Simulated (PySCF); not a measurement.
**C2H2N2S2Si (Si(NCS)2H2): density, localisation and related maps**

The calculation's input:

```
{"job": {"kind": "nmr", "xc": "PBE0", "basis": "pcSseg-1"}, "charge": 0, "multiplicity": 1}
Si    -0.830327    -0.003910    -0.576665
N     -0.783779    -0.008125     1.140420
C     -0.711720    -0.012332     2.334917
S     -0.623403    -0.017573     3.902536
N      0.780861    -0.004123    -1.172124
C      1.919281    -0.007604    -1.541128
S      3.410401    -0.011803    -2.033141
H     -1.512814     1.229733    -1.037279
H     -1.515749    -1.233713    -1.043186
```

Command:

```sh
OMP_NUM_THREADS=1 python probes_run.py task.json out
```

Geometry: PBE0-D3(BJ)/def2-SVP.

Computed with PBE0/pcSseg-1, SCF density, gas phase, non-relativistic in PySCF 2.14.0.

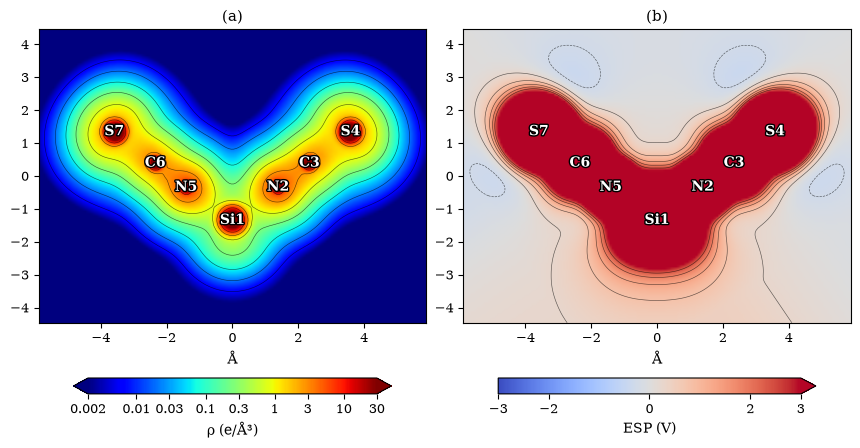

Figure 1. (a) total electron density; (b) molecular electrostatic potential on the plane of atoms N2, Si1 and N5.

> What does the map show?

The section cuts through Si, N, C and S sites. C–N (1.20 Å): ρ is about 3.1 e/Å³ halfway. C–S (1.57 Å): the density is about 1.6 e/Å³ at the midpoint. Si–N (1.72 Å): ρ at the midpoint is about 1 e/Å³. In this plane, outside the dense part of the molecule, the potential is most negative (−0.4 V) near S4 and S7.

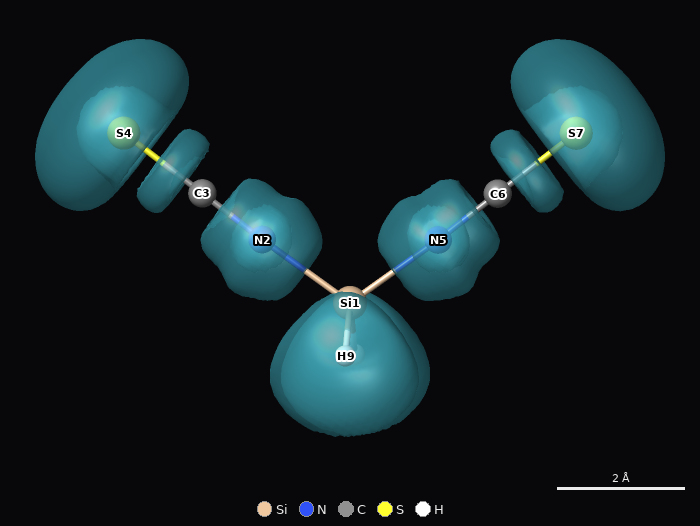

Figure 2. Isosurface of the electron localisation function at 0.75 (cyan), seen across its widest extent. Core shells and regions of very low density are left out.

> What do the ELF domains correspond to?

The ELF exceeds this value in two regions between bonded C–S atoms (shared pairs), two regions around hydrogen nuclei, two regions on N in which the atom's valence shell and bonds are merged and two rings or bowls of non-bonding electrons around S.


C–N (1.20 Å): the ELF peaks at about 0.90 between the atoms: a multiple bond. C–S (1.57 Å): the ELF peaks at about 0.90 between the atoms, as expected for localised, covalent bonding.

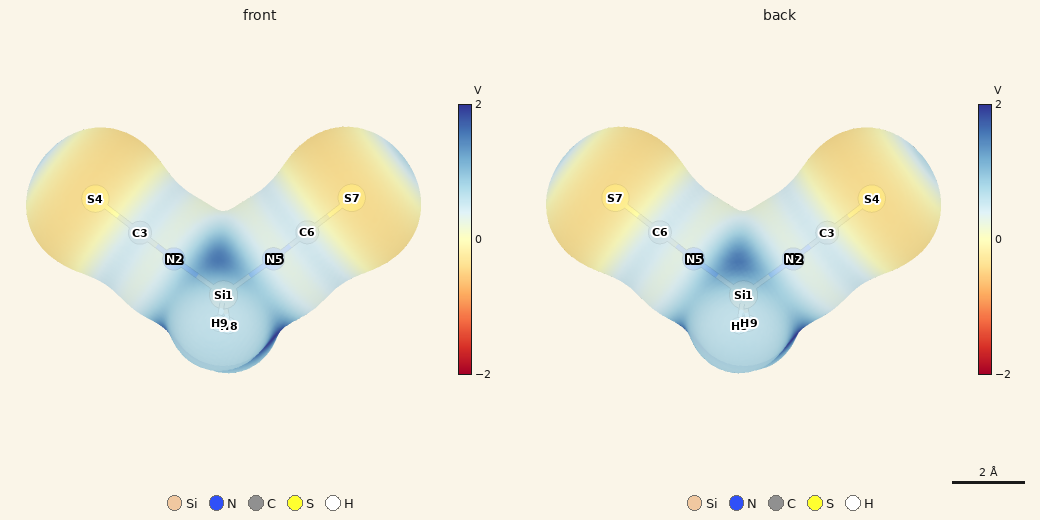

Figure 3. The molecular electrostatic potential painted on the density surface at 0.002 e/bohr³, seen from the front and from behind; the colour scale runs from red (negative) to blue (positive).

> Where is the surface potential most negative and most positive?

The most negative region (about −0.4 V, or −9 kcal/mol for a unit charge) lies over S4 and S7, the most positive (about +1.9 V, or +44 kcal/mol for a unit charge) over Si1.

The PBE0/pcSseg-1 NMR shielding run behind this (9 atoms in its input) needed 35 s of wall time on one thread of Intel Xeon at 2.7 GHz, with a peak memory of 0.88 GiB. The host was shared with other jobs, which can slow a run.
